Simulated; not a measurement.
**MnW3: one candidate structure**

Aim: relax MnW3 from this start, Cu3Au (L1_2) type (Pm-3m, No. 221), and see where it ends.

Computed with an electronic-structure code (DFT PBE, scalar-relativistic, plane waves, PAW, unless a step's input says otherwise).

### 1 Starting point

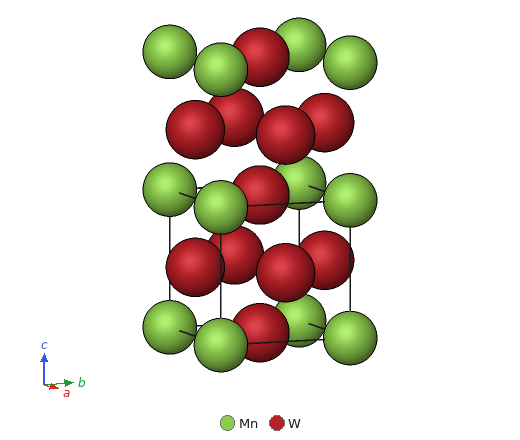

Start, viewed slightly off an axis; manganese green, tungsten red. 1×1×2 cells are drawn. Atoms on the faces are drawn again on the opposite ones.

Structure file:

```cif
data_structure
_symmetry_space_group_name_H-M 'Pm-3m'
_symmetry_Int_Tables_number 221
_cell_length_a 3.9080
_cell_length_b 3.9080
_cell_length_c 3.9080
_cell_angle_alpha 90.000
_cell_angle_beta 90.000
_cell_angle_gamma 90.000
_cell_volume 59.68
loop_
_atom_site_label
_atom_site_type_symbol
_atom_site_symmetry_multiplicity
_atom_site_Wyckoff_symbol
_atom_site_fract_x
_atom_site_fract_y
_atom_site_fract_z
_atom_site_occupancy
Mn1 Mn 1 a 0.00000 0.00000 0.00000 1
W1 W 3 c 0.00000 0.50000 0.50000 1
```

### 2 A first look at the start

input.yaml reads:

```yaml
crystal:
  lattice:
    - [3.90798123, 0.0, 0.0]
    - [0.0, 3.90798123, 0.0]
    - [0.0, 0.0, 3.90798123]
  atoms:
    - { symbol: Mn, position: [0.0, 0.0, 0.0], spin: 4.0 }
    - { symbol: W, position: [0.0, 0.5, 0.5] }
    - { symbol: W, position: [0.5, 0.0, 0.5] }
    - { symbol: W, position: [0.5, 0.5, 0.0] }
basis:
  ecutwfc: 420
kpoints:
  mp_grid: { grid: [6, 6, 6] }
hamiltonian:
  xc: pbe
scf:
  occupations: { method: gaussian, width: 0.1 }
  lower_state_search: "off"
output:
  forces: true
  stress: true
  eigenvalues: true
  populations: true
magnetization:
  spin_polarized: true
```

The run is started by

```
$ dft run input.yaml --threads 1 --pin off --max-ram 2560MiB --backend cpu --events-out ev --progress --plain --runs-dir out
```

What it wrote (excerpt; [...] marks lines left out):

```text
[...]
SCF converged after 15 iterations
Magnetization: 1.9624 μB (29.4812 up, 27.5188 down)
Absolute magnetization: 2.2936 μB (∫|ρ↑−ρ↓|, with the PAW one-centre terms)
Spin contamination: 0.2549 ħ² per cell (⟨S²⟩ above its minimum at these occupations)
Per-site moments (μB) at R_I (Å): [(2.0097925531574092, 1.1398860117491323), (-0.02252738087928812, 1.1398860117491323), (-0.022527380879287868, 1.1398860117491323), (-0.02252738087928818, 1.1398860117491323)]
Free energy (F): -35051.763484 eV
[...]
E sigma→0 (E₀):  -35051.750133 eV
Entropy (-TS):   -0.026702 eV (-6.676 meV/atom)
Fermi energy:    21.251315 eV
[...]
--- Forces (eV/Å), atoms counted from 1 ---
  atom   1  Mn    -0.00000000     0.00000000    -0.00000000
  atom   2  W      0.00000000    -0.00000000     0.00000000
  atom   3  W      0.00000000    -0.00000000    -0.00000000
  atom   4  W      0.00000000    -0.00000000    -0.00000000
[...]
--- Stress (GPa, compression-positive) ---
        6.982929      -0.000000       0.000000
       -0.000000       6.982929       0.000000
        0.000000       0.000000       6.982929
  P = ⅓ Tr σ = 6.9829 GPa (69.829 kbar)
--- Band table (eV; the first three rows and the last of 40) ---
[...]
--- Löwdin populations: 4 sites ---
  site symbol       q [e]    m [muB]
     0     Mn     14.6537     2.0894
     1      W     13.9268    -0.0446
     2      W     13.9268    -0.0446
     3      W     13.9268    -0.0446
  spilling = 0.009929 (of n_electrons = 57.000000)
```

It took 10 s on 1 thread of Arm Neoverse V1, shared host; peak memory 0.37 GiB.

By site:

| atom | moment in the atom's sphere (μB) | Löwdin electrons |
| --- | --- | --- |
| Mn1 | 2.01 | 14.65 |
| W2 | -0.02 | 13.93 |
| W3 | -0.02 | 13.93 |
| W4 | -0.02 | 13.93 |

The Löwdin counts miss 0.57 of the 57 electrons, which the atomic orbitals do not span, so they are no charges.

From the probe: pressure 7.0 GPa, largest force 0.00 eV/Å, gap on this mesh none (metal). Stress or forces are large, so a loose relaxation on a coarse mesh comes first.

### 3 A loose first relaxation

Edit input.yaml of step 2 so:

```diff
@@ -6,3 +6,3 @@
   atoms:
-    - { symbol: Mn, position: [0.0, 0.0, 0.0], spin: 4.0 }
+    - { symbol: Mn, position: [0.0, 0.0, 0.0], spin: 2.21 }
     - { symbol: W, position: [0.0, 0.5, 0.5] }
@@ -13,3 +13,3 @@
 kpoints:
-  mp_grid: { grid: [6, 6, 6] }
+  mp_grid: { grid: [4, 4, 4] }
 hamiltonian:
@@ -26 +26,6 @@
   spin_polarized: true
+relax:
+  adjacent_minimum: "off"
+  f_tol: 0.04
+  max_steps: 70
+  cell: { stress_tol: 0.4 }
```

The run is started by

```
$ dft run input.yaml --threads 1 --pin off --max-ram 2560MiB --backend cpu --events-out ev --progress --plain --runs-dir out
```

What it wrote:

```text
Warning: RAYON_NUM_THREADS=1 ignored (pool sized by the plan → 1); use --threads N
Engine: dft, aarch64-unknown-linux-gnu
Pseudopotentials: kind: paw
Pseudopotential: Mn, paw, valence charge 15, recommended cutoff 420 eV (normal), Mn.paw
Pseudopotential: W, paw, valence charge 14, recommended cutoff 420 eV (normal), W.paw
Functional definition: PBE
  parameter kappa = 0.804
  parameter beta = 0.06672455060314922
  exchange = pbe_x(kappa = kappa, mu = beta*pi^2/3)
  correlation = pbe_c(beta = beta)
Crystal: 4 atoms, lattice volume = 59.684 Å³
Basis set: ecut = 420 eV, 1189 PW (Γ), exchange–correlation on 54×54×54 points (8 copies of the dense FFT grid, shifted against one another)
Bands: 36, of which v1, the nominal top of the filled ones, is band 29 counted from 1 (28 counted from 0)
Symmetry: 48 space group operations
Space group: Pm-3m (ITA 221), of the structure as read, at distance tolerance 3.9e-5 Å
Magnetic group: BNS 221.92 (UNI 1594), of the structure as read, at distance tolerance 3.9e-5 Å
k-points: 10 of 64
Non-local potential: Mn, projectors of the file, l = 0: 3, l = 1: 2, l = 2: 3, l = 3: 1
Non-local potential: W, projectors of the file, l = 0: 3, l = 1: 2, l = 2: 2, l = 3: 1
PAW form: soft (Blöchl's): semilocal exchange-correlation on the pseudo side does not see the compensation charge
PAW one-centre angular grid: Mn, 590 points (default); XC on 64 Gauss nodes
PAW one-centre angular grid: W, 590 points (default); XC on 64 Gauss nodes
Initial density: superposition of atomic densities (chi_scale 0.1, normalization cell, long waves kept (reshape's long-wave potential 0.00 eV rms))
Starting moments: Σ|m| = 2.21 μB on 1 of 4 sites
Initial wavefunctions: pseudopotential atomic-orbital guess
Functional: x = pbe(κ = 0.804, μ = 0.2195149727645171), c = pbe(β = 0.06672455060314922)
SCF iter   1: F=—  HF=-35059.135568 eV  |F-HF|=—  |Δ(HF+E_count)|=         —  Δρ=2.38e-1 (↑1.11e-1 ↓2.38e-1)  dr2=1.04e2  dr2_m=2.55e0  M=0.581 μB ∫|m|=0.787 μB  β_m=0.30  ethr=3.10e-3  ⟨swp⟩=4.8  Hψ=2295  notcnv=0
preconditioner: auto → Kerker (q_TF=auto, 2.707 Å⁻¹)  [metal: Δε(μ)=0.078 eV  Ē_g=5.455 eV  σ=0.100 eV  W_gap=0.39  n_scr=18 (ndim 8)  ℏωp=24.0 eV  f_vac=0.000  D(μ)=4.86/eV (n_scr^D=56)]
spin=Collinear: Kerker preconditioning applied to the charge; magnetization (m = ρ↑ − ρ↓) channel mixes plain (no charge-response kernel on spin).
SCF iter   2: F=—  HF=-35057.451377 eV  |F-HF|=—  |Δ(HF+E_count)|=    1.68e0  Δρ=2.14e-1 (↑2.14e-1 ↓1.17e-1)  dr2=6.34e1  dr2_m=1.31e0  M=0.885 μB ∫|m|=0.942 μB  β_m=0.30  ethr=3.10e-3  ⟨swp⟩=4.0  Hψ=1758  notcnv=0  defer=37
SCF iter   3: F=—  HF=-35052.438118 eV  |F-HF|=—  |Δ(HF+E_count)|=    5.01e0  Δρ=3.22e-2 (↑3.22e-2 ↓2.74e-2)  dr2=2.24e0  dr2_m=1.99e-2  M=1.397 μB ∫|m|=1.486 μB  β_m=1.00  ethr=3.10e-3  ⟨swp⟩=3.5  Hψ=1679  notcnv=0  defer=30
SCF iter   4: F=—  HF=-35053.630760 eV  |F-HF|=—  |Δ(HF+E_count)|=    1.19e0  Δρ=1.04e-1 (↑1.04e-1 ↓7.74e-2)  dr2=1.56e1  dr2_m=1.00e-1  M=1.543 μB ∫|m|=1.614 μB  β_m=1.00  ethr=3.10e-3  ⟨swp⟩=4.0  Hψ=1827  notcnv=0  defer=40
SCF iter   5: F=—  HF=-35051.844369 eV  |F-HF|=—  |Δ(HF+E_count)|=    1.79e0  Δρ=2.65e-2 (↑2.64e-2 ↓2.65e-2)  dr2=2.01e0  dr2_m=3.32e-3  M=1.384 μB ∫|m|=1.593 μB  β_m=1.00  ethr=3.10e-3  ⟨swp⟩=3.0  Hψ=1588  notcnv=0  defer=45
SCF iter   6: F=—  HF=-35051.962238 eV  |F-HF|=—  |Δ(HF+E_count)|=   1.18e-1  Δρ=4.33e-2 (↑4.33e-2 ↓3.19e-2)  dr2=4.27e0  dr2_m=2.01e-2  M=1.478 μB ∫|m|=1.680 μB  β_m=1.00  ethr=3.10e-3  ⟨swp⟩=2.2  Hψ=1000  notcnv=0  defer=35
SCF iter   7: F=—  HF=-35051.759151 eV  |F-HF|=—  |Δ(HF+E_count)|=   2.03e-1  Δρ=9.89e-3 (↑2.47e-3 ↓9.89e-3)  dr2=6.38e-2  dr2_m=1.87e-2  M=1.557 μB ∫|m|=1.767 μB  β_m=1.00  ethr=3.10e-3  ⟨swp⟩=2.1  Hψ=933  notcnv=0  defer=36
SCF iter   8: F=—  HF=-35051.758846 eV  |F-HF|=—  |Δ(HF+E_count)|=   3.05e-4  Δρ=6.86e-3 (↑6.86e-3 ↓2.38e-3)  dr2=1.38e-2  dr2_m=1.13e-2  M=1.655 μB ∫|m|=1.870 μB  β_m=1.00  ethr=1.12e-4  ⟨swp⟩=1.7  Hψ=895  notcnv=0  defer=35
SCF iter   9: F=—  HF=-35051.761457 eV  |F-HF|=—  |Δ(HF+E_count)|=   2.61e-3  Δρ=4.79e-3 (↑4.79e-3 ↓1.67e-3)  dr2=6.44e-3  dr2_m=5.33e-3  M=1.714 μB ∫|m|=1.936 μB  β_m=1.00  ethr=2.42e-5  ⟨swp⟩=1.6  Hψ=716  notcnv=0  defer=35
SCF iter  10: F=—  HF=-35051.763592 eV  |F-HF|=—  |Δ(HF+E_count)|=   2.14e-3  Δρ=4.43e-3 (↑1.60e-3 ↓4.43e-3)  dr2=1.27e-2  dr2_m=1.84e-3  M=1.752 μB ∫|m|=1.982 μB  β_m=0.30  ethr=1.13e-5  ⟨swp⟩=2.0  Hψ=982  notcnv=0  defer=35
Mixer restart at iter 10: flushing history
spin-set hold released at iteration 10 (site moments contracting): the magnetisation degrees of freedom join the quasi-Newton model from the next iteration; the mixer history was flushed
SCF iter  11: F=—  HF=-35051.772250 eV  |F-HF|=—  |Δ(HF+E_count)|=   8.66e-3  Δρ=4.49e-3 (↑4.49e-3 ↓2.87e-3)  dr2=4.80e-3  dr2_m=6.90e-3  M=1.801 μB ∫|m|=2.023 μB  β_m=0.60  ethr=1.13e-5  ⟨swp⟩=2.0  Hψ=1045  notcnv=0  defer=35
SCF iter  12: F=—  HF=-35051.783852 eV  |F-HF|=—  |Δ(HF+E_count)|=   1.16e-2  Δρ=8.56e-3 (↑1.03e-3 ↓8.56e-3)  dr2=4.89e-2  dr2_m=1.06e-2  M=1.871 μB ∫|m|=2.088 μB  β_m=0.40  ethr=8.42e-6  ⟨swp⟩=2.1  Hψ=1338  notcnv=0  defer=35
SCF iter  13: F=—  HF=-35051.788994 eV  |F-HF|=—  |Δ(HF+E_count)|=   5.14e-3  Δρ=7.36e-3 (↑7.36e-3 ↓4.74e-3)  dr2=4.20e-3  dr2_m=1.98e-2  M=2.015 μB ∫|m|=2.202 μB  β_m=0.11  ethr=8.42e-6  ⟨swp⟩=2.0  Hψ=1088  notcnv=0  defer=35
SCF iter  14: F=—  HF=-35051.790656 eV  |F-HF|=—  |Δ(HF+E_count)|=   1.66e-3  Δρ=4.78e-3 (↑4.78e-3 ↓3.99e-3)  dr2=6.74e-4  dr2_m=1.05e-2  M=2.092 μB ∫|m|=2.263 μB  β_m=0.10  ethr=7.38e-6  ⟨swp⟩=2.0  Hψ=873  notcnv=0  defer=36
SCF iter  15: F=—  HF=-35051.800113 eV  |F-HF|=—  |Δ(HF+E_count)|=   9.46e-3  Δρ=3.97e-3 (↑1.96e-3 ↓3.97e-3)  dr2=2.55e-3  dr2_m=4.65e-3  M=2.317 μB ∫|m|=2.456 μB  β_m=0.13  ethr=1.18e-6  ⟨swp⟩=2.5  Hψ=1333  notcnv=0  defer=36
SCF iter  16: F=—  HF=-35051.809432 eV  |F-HF|=—  |Δ(HF+E_count)|=   9.32e-3  Δρ=4.17e-3 (↑4.17e-3 ↓1.91e-3)  dr2=7.22e-3  dr2_m=3.26e-3  M=2.538 μB ∫|m|=2.689 μB  β_m=0.51  ethr=1.18e-6  ⟨swp⟩=3.0  Hψ=1441  notcnv=0  defer=36
SCF iter  17: F=—  HF=-35051.808822 eV  |F-HF|=—  |Δ(HF+E_count)|=   6.10e-4  Δρ=4.51e-3 (↑4.51e-3 ↓2.33e-3)  dr2=5.19e-3  dr2_m=5.87e-3  M=2.551 μB ∫|m|=2.728 μB  β_m=0.68  ethr=1.18e-6  ⟨swp⟩=2.1  Hψ=1363  notcnv=0  defer=35
SCF iter  18: F=—  HF=-35051.809670 eV  |F-HF|=—  |Δ(HF+E_count)|=   8.48e-4  Δρ=2.44e-3 (↑2.44e-3 ↓1.91e-3)  dr2=1.95e-4  dr2_m=2.53e-3  M=2.455 μB ∫|m|=2.608 μB  β_m=0.72  ethr=1.18e-6  ⟨swp⟩=2.6  Hψ=1352  notcnv=0  defer=35
SCF iter  19: F=—  HF=-35051.810555 eV  |F-HF|=—  |Δ(HF+E_count)|=   8.84e-4  Δρ=1.54e-3 (↑1.54e-3 ↓7.48e-4)  dr2=5.31e-4  dr2_m=6.83e-4  M=2.525 μB ∫|m|=2.693 μB  β_m=0.61  ethr=3.42e-7  ⟨swp⟩=2.6  Hψ=1410  notcnv=0  defer=38
SCF iter  20: F=—  HF=-35051.810693 eV  |F-HF|=—  |Δ(HF+E_count)|=   1.38e-4  Δρ=9.04e-4 (↑9.04e-4 ↓4.59e-4)  dr2=1.65e-4  dr2_m=2.43e-4  M=2.518 μB ∫|m|=2.684 μB  β_m=0.81  ethr=3.42e-7  ⟨swp⟩=1.8  Hψ=783  notcnv=0  defer=35
SCF iter  21: F=—  HF=-35051.810770 eV  |F-HF|=—  |Δ(HF+E_count)|=   7.77e-5  Δρ=2.33e-4 (↑2.33e-4 ↓1.11e-4)  dr2=1.26e-5  dr2_m=1.54e-5  M=2.510 μB ∫|m|=2.674 μB  β_m=0.90  ethr=2.90e-7  ⟨swp⟩=1.9  Hψ=794  notcnv=0  defer=35
SCF iter  22: F=—  HF=-35051.810789 eV  |F-HF|=—  |Δ(HF+E_count)|=   1.89e-5  Δρ=3.12e-5 (↑3.12e-5 ↓1.51e-5)  dr2=2.25e-7  dr2_m=2.80e-7  M=2.508 μB ∫|m|=2.671 μB  β_m=0.95  ethr=2.21e-8  ⟨swp⟩=1.9  Hψ=809  notcnv=0  defer=35
iter 23 did not close the SCF: its close was put off until two iterations running show no level that it waits for move by more than its bar (scf_convergence_deferred on its scf_iter line)
SCF iter  23: F=-35051.810789 eV  HF=-35051.810789 eV  |F-HF|=5.82e-10  |Δ(HF+E_count)|=   1.08e-7  Δρ=3.22e-6 (↑3.22e-6 ↓1.86e-6)  dr2=1.87e-9  dr2_m=3.35e-9  M=2.507 μB ∫|m|=2.670 μB  β_m=0.98  ethr=1.75e-10  ⟨swp⟩=9.2  Hψ=2872  notcnv=0
iter 24 did not close the SCF: its close was put off until two iterations running show no level that it waits for move by more than its bar (scf_convergence_deferred on its scf_iter line)
SCF iter  24: F=-35051.810789 eV  HF=-35051.810789 eV  |F-HF|=7.28e-11  |Δ(HF+E_count)|=   1.53e-9  Δρ=1.94e-7 (↑1.53e-7 ↓1.94e-7)  dr2=7.05e-11  dr2_m=1.01e-12  M=2.507 μB ∫|m|=2.670 μB  β_m=0.99  ethr=3.28e-12  ⟨swp⟩=1.0  Hψ=1715  notcnv=0
SCF iter  25: F=-35051.810789 eV  HF=-35051.810789 eV  |F-HF|=0.00e0  |Δ(HF+E_count)|=    0.00e0  Δρ=3.29e-8 (↑2.49e-8 ↓3.29e-8)  dr2=1.24e-12  dr2_m=1.84e-13  M=2.507 μB ∫|m|=2.670 μB  ethr=1.00e-12  ⟨swp⟩=1.0  Hψ=1483  notcnv=0
SCF 1 converged in 25 iterations: F = -35051.810789 eV  dr2 = 1.24e-12
relax step   1: F+E_penalty+E_count = -35051.81078932 eV  Δ(F+E_penalty+E_count) = +0.000e0 eV  max|allowed force component| = 2.426e-29 eV/Å  Δτ_max = 0.0000 Å  P = +8.341 GPa  Ω = 59.684 Å³  (25 SCF iters, dr2 threshold 1.00e-7 eV, accepted)
[... 17 lines left out ...]
relax step   2: F+E_penalty+E_count = -35051.72061330 eV  Δ(F+E_penalty+E_count) = +9.018e-2 eV  max|allowed force component| = 1.476e-29 eV/Å  Δτ_max = 0.0000 Å  P = -12.222 GPa  Ω = 64.874 Å³  energy of the carried Pulay correction = -2.139e-3 eV  (8 SCF iters, dr2 threshold 4.00e-7 eV, rejected (line search))
[... 17 lines left out ...]
relax step   3: F+E_penalty+E_count = -35051.85609585 eV  Δ(F+E_penalty+E_count) = -4.531e-2 eV  max|allowed force component| = 6.390e-29 eV/Å  Δτ_max = 0.0000 Å  P = -0.704 GPa  Ω = 61.686 Å³  energy of the carried Pulay correction = -8.465e-4 eV  (9 SCF iters, accepted)
[... 10 lines left out ...]
relax step   4: F+E_penalty+E_count = -35051.85653655 eV  Δ(F+E_penalty+E_count) = -4.407e-4 eV  max|allowed force component| = 8.480e-30 eV/Å  Δτ_max = 0.0000 Å  P = -0.004 GPa  Ω = 61.518 Å³  energy of the carried Pulay correction = -7.768e-4 eV  (5 SCF iters, dr2 threshold 4.00e-7 eV, accepted)
[... 10 lines left out ...]
relax step   5: F+E_penalty+E_count = -35051.85731837 eV  Δ(F+E_penalty+E_count) = -7.818e-4 eV  max|allowed force component| = 9.532e-30 eV/Å  Δτ_max = 0.0000 Å  P = -0.006 GPa  Ω = 61.518 Å³  stress off target by 6.12e-3 GPa  SCF on the basis re-selected at this cell (its energy is not comparable with the rows above)  (5 SCF iters)
basis re-selected at this cell: Δ(F+E_penalty+E_count) = -7.818e-4 eV, ΔP = -0.002 GPa vs the last step (what re-selecting the basis moved, of the pressure what is left beyond the Pulay correction that the steps carried, after the strain that the cell walked since its last selection, with what the two solves' SCF thresholds leave and, on support functions, any second-order correction that the steps lacked; it is no measure of the basis error at this ecutwfc). This SCF's stress stands 6.12e-3 GPa from its target on what of the cell is left free (relax.cell.stress_tol is 4.00e-1 GPa) and its largest allowed force component is 9.53e-30 eV/Å (relax.f_tol is 4.00e-2 eV/Å): within both
SCF converged after 5 iterations
Magnetization: 2.5389 μB (29.7695 up, 27.2305 down)
Absolute magnetization: 2.7722 μB (∫|ρ↑−ρ↓|, with the PAW one-centre terms)
Spin contamination: 0.2204 ħ² per cell (⟨S²⟩ above its minimum at these occupations)
Per-site moments (μB) at R_I (Å): [(2.460876287375773, 1.151445714537056), (0.013238974637456075, 1.151445714537056), (0.013238974637455792, 1.151445714537056), (0.01323897463745647, 1.151445714537056)]
Free energy (F): -35051.857318 eV
Harris-Foulkes:  -35051.857318 eV  (|F-HF|=7.28e-10)
Internal energy: -35051.841510 eV  (E = F + TS)
E sigma→0 (E₀):  -35051.849414 eV
Entropy (-TS):   -0.015808 eV (-3.952 meV/atom)
Fermi energy:    20.556216 eV
--- Per-component energies (eV) ---
  E_band       = -459.154439
  E_kinetic    = 1651.867138
  E_local      = -3681.646952  (includes V_loc(G=0)·N_el)
  E_nonlocal   = 243.389109
  E_hartree    = 1429.616657
  E_xc         = -913.697450
  E_vxc        = -860.913993  (∫ρ·V_xc dr)
  E_paw        = -26986.197812  (= ΣΔE_a)
  E_vpaw       = -671.084580  (= ΣTr[D̂ρ^β])
  E_aug_tail   = -0.000203  (compensation charges beyond the density's cutoff)
  E_ewald      = -6795.171997
  E_smearing   = -0.015808  (= −TS)
  E_closure    = 0.000000  (closes the sum)
  Σ components = -35051.857318   (vs F -35051.857318, Δ=0.00e0)
--- Forces (eV/Å), atoms counted from 1 ---
  atom   1  Mn    -0.00000000    -0.00000000     0.00000000
  atom   2  W     -0.00000000     0.00000000     0.00000000
  atom   3  W     -0.00000000     0.00000000     0.00000000
  atom   4  W     -0.00000000     0.00000000    -0.00000000
  max |Σ_I F_I| component: 9.93e-30 eV/Å
--- Stress (GPa, compression-positive) ---
       -0.006119       0.000000      -0.000000
        0.000000      -0.006119      -0.000000
       -0.000000      -0.000000      -0.006119
  P = ⅓ Tr σ = -0.0061 GPa (-0.061 kbar)
--- Band table (eV; the first three rows and the last of 20) ---
  k-point 0 ↑: bands = ["-59.6253", "-53.0597", "-52.9192", "-52.9192", "-28.3628", "-28.3628", "-28.3628", "-17.7332", "-17.7332", "-17.7332", "-17.1409", "-17.1409", "-17.1409", "-16.8017", "-16.8017", "-16.8017", "11.6871", "14.7076", "15.4808", "15.4808", "16.1414", "16.1414", "16.1414", "19.3129", "19.3129", "19.3129", "20.7791", "20.7791", "23.3990", "23.3990", "23.3990", "23.4539", "23.4539", "23.4539", "24.5292", "24.5292"]
[... 3 lines left out ...]
--- Relaxed structure (4 steps of the walk, 3 accepted, 1 SCFs on fresh bases) ---
  F+E_penalty+E_count = -35051.85731837 eV   max|allowed force component| = 9.532e-30 eV/Å   (the final SCF, on the basis selected at the relaxed cell)
  cell:  # Å, volume = 61.5182 Å³
    - [3.947612474750749, 5.617295671129437e-35, 5.216060266048763e-34]
    - [7.222237291452133e-35, 3.947612474750749, 0.0]
    - [5.216060266048763e-34, 0.0, 3.947612474750749]
  atoms:
    - { symbol: Mn, position: [-2.801355382287144e-47, -4.7272872076095556e-48, 1.400677691143572e-48] }
    - { symbol: W, position: [5.591423773512873e-48, 0.5, 0.5] }
    - { symbol: W, position: [0.5, 8.75330442555194e-49, 0.5] }
    - { symbol: W, position: [0.5, 0.5, -4.704065889762264e-49] }
--- Löwdin populations: 4 sites ---
  site symbol       q [e]    m [muB]
     0     Mn     14.6193     2.5481
     1      W     13.9413     0.0023
     2      W     13.9413     0.0023
     3      W     13.9413     0.0023
  spilling = 0.009767 (of n_electrons = 57.000000)
```

Run time: 21 s. Hardware: 1 thread of Arm Neoverse V1, shared host; peak memory 0.34 GiB.

The steps of the relaxation:

```
step  energy from step 1 (eV/cell)  largest force component (eV/Å)  pressure (GPa)  volume (Å³)
   1                        0.0000                          0.0000            8.34        59.68
   2                        0.0902                          0.0000          -12.22        64.87
   3                       -0.0453                          0.0000           -0.70        61.69
   4                       -0.0457                          0.0000            0.00        61.52
   5                       -0.0465                          0.0000           -0.01        61.52
```

Step 1 is the start. Step 5 repeats the geometry before it on a plane-wave basis chosen anew for that cell, so its energy need not be comparable with the rows above. Step 2 was tried and not accepted.

|  | before | after | change |
| --- | --- | --- | --- |
| a (Å) | 3.908 | 3.948 | +1.0 % |
| b (Å) | 3.908 | 3.948 | +1.0 % |
| c (Å) | 3.908 | 3.948 | +1.0 % |
| volume (Å³/atom) | 14.92 | 15.38 | +3.1 % |
| shortest distance (Å) | 2.763 | 2.791 | +1.0 % |
| space group (0.01 Å) | Pm-3m | Pm-3m | same |

Forces and stress were held to the start's 48 operations: a distortion of lower symmetry was not tested.

Per atom:

| atom | moment in the atom's sphere (μB) | Löwdin electrons |
| --- | --- | --- |
| Mn1 | 2.46 | 14.62 |
| W2 | 0.01 | 13.94 |
| W3 | 0.01 | 13.94 |
| W4 | 0.01 | 13.94 |

The Löwdin counts miss 0.56 of the 57 electrons, which the atomic orbitals do not span, so they are no charges.

(Continued in part 2 of 2.)
